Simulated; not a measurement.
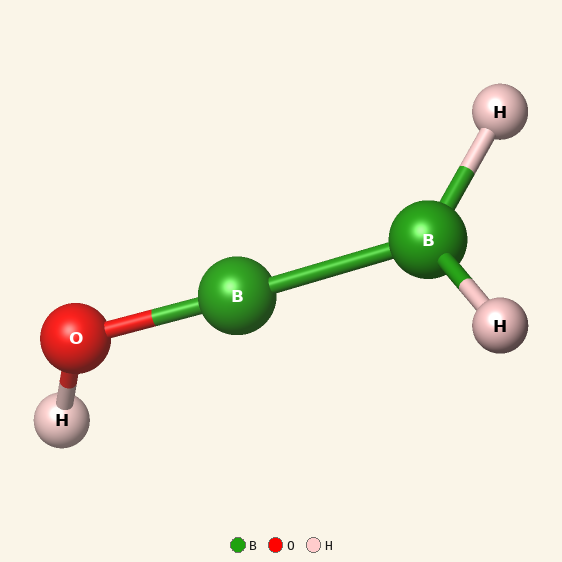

The species is neutral and a spin doublet. The geometry was computed by an optimisation with PBE0-D4/def2-TZVP. No frequency run is at hand to confirm it as a minimum. Method: UKS PBE0-D4/def2-TZVPP.

What does the calculation give?

The species is B2H3O.
- HOMO energy (Kohn–Sham orbital): −5.73 eV
- ⟨S²⟩ of the determinant: 0.753

Cost: the PBE0-D4/def2-TZVPP run behind this (6 atoms in its input) took 1 s of wall time on 2 threads of Intel Xeon 6975P-C. The host was shared, and the program was a development build.
